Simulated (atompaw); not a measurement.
# Pseudopotential generation, with input and output: Ni

- system: nickel (Ni, Z = 28), core [Ar], reference valence 3d8 4s1 4p1, valence charge 10.
- method: PAW (atompaw) potential, PBE, scalar-relativistic, made with atompaw 4.2.0.5

**The input**
```
Ni 28
GGA-PBE scalarrelativistic loggrid 1500 logderivrange -3 5 201
4 4 3 0 0 0
4 0 1
4 1 1
3 2 8
0 0 0
c
c
c
v
c
c
v
v
2
2.60 2.15 2.00 2.00
y
0.85
n
y
0.2
n
y
-0.4
n
custom polynom2 7 10 vanderbiltortho sinc
3 1 troulliermartins
0.95
2.60
2.60
2.60
1.45
1.45
```

The lines that ask for output files, and the closing END, are left off the end of the input.

Hardware: 1 CPU thread, shared host.

Launched with:
```bash
atompaw < Ni.input > Ni.log
```

**The program's output**
```
 Completed calculations for Ni (AE)

 Exchange-correlation type: GGA, Perdew-Burke-Ernzerhof

 Radial integration grid is logarithmic
 r0 =   2.9784097E-04 h =   8.3395472E-03   n =      1500 rmax =   8.0000000E+01

 Scalar relativistic calculation

 AEatom converged in  44 iterations
   nz     =  28.00
   delta  =       1.749565574759E-17

 All Electron Orbital energies:
  n  l      occupancy      energy
  1  0      2.0000000E+00 -6.0373242E+02
  2  0      2.0000000E+00 -7.2301743E+01
  3  0      2.0000000E+00 -8.3085782E+00
  4  0      1.0000000E+00 -5.0587996E-01
  2  1      6.0000000E+00 -6.2221958E+01
  3  1      6.0000000E+00 -5.3932110E+00
  4  1      1.0000000E+00 -1.5546010E-01
  3  2      8.0000000E+00 -7.9459778E-01

 Total energy
   Total                    :    -3040.73659270920234

 ---
 Completed calculations for Ni (SC)

 Exchange-correlation type: GGA, Perdew-Burke-Ernzerhof

 Radial integration grid is logarithmic
 r0 =   2.9784097E-04 h =   8.3395472E-03   n =      1500 rmax =   8.0000000E+01

 Scalar relativistic calculation

 SCatom converged in   1 iterations
   nz     =  28.00
   delta  =       4.502580436896E-17

 Valence Electron Orbital energies:
  n  l      occupancy      energy
   4  0      1.0000000E+00 -5.0587996E-01
   4  1      1.0000000E+00 -1.5546010E-01
   3  2      8.0000000E+00 -7.9459778E-01

 Total energy
   Total                    :    -3040.73659270631333
   Valence                  :     -184.85309705766548

 PAW parameters:
       lmax =            2
         rc =    2.6187635682782640
        irc =         1090
   rc_shape =    2.1616431554595654
    rc_vloc =    2.0053166698828058
    rc_core =    2.0053166698828058
   Vloc: Norm-conserving Troullier-Martins with l= 3;e=   1.0000E+00
   Projector type: improved polynomial pseudization + Vanderbilt ortho.
   Sinc^2 compensation charge shape zeroed at   2.1616E+00

 Number of basis functions     6
 No.   n  nodes  l      Energy         Cp coeff         Occ
  1    4    3    0   -0.5058800E+00 -0.1945030E+02  0.1000000E+01
  2  999    4    0    0.8500000E+00  0.2723784E-02  0.0000000E+00
  3    4    2    1   -0.1554601E+00  0.9707053E+03  0.1000000E+01
  4  999    3    1    0.2000000E+00  0.1676542E+03  0.0000000E+00
  5    3    0    2   -0.7945978E+00 -0.2760594E+03  0.8000000E+01
  6  999    1    2   -0.4000000E+00 -0.1461872E+03  0.0000000E+00

 Eigenvalues of overlap operator (in the basis of projectors):
    1       -1.84445178E+02
    2        2.22605521E-01
    3        9.95484203E-01
    4        2.45045778E+00
    5        8.75276041E+03
    6        1.88504545E+04

The overlap operator has at least one negative eigenvalue!
It might be not positive definite...
Program is stopping.
This probably means that your projectors are too similar
or that your PAW basis is incomplete.
Advice: try to change your input parameters (f.i. : reference energies).
```

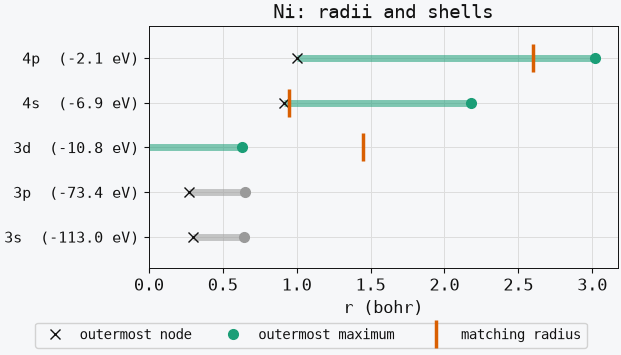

Outer shells of the all-electron reference atom: each bar runs from the outermost node (or the nucleus) to the outermost maximum of u(r); the tick is the radius chosen for the pseudo-wave. Shells without a tick have no pseudo-wave of their own. Levels, nodes and maxima are from ld1.x, scalar-relativistic.

- Radii against the shells: 3d: 1.45 bohr, outside the maximum; 4s: 0.95 bohr, between node and maximum; 4p: 2.60 bohr, between node and maximum.

**Outcome**

| quantity | value |
| --- | --- |
| outcome | ended with an error |
| wall time | 6.7 s |

**Diagnosis**

The generator stopped with the message “atompaw: The overlap operator has at least one negative eigenvalue!”. In words: the overlap operator built from these waves and projectors is not positive definite.
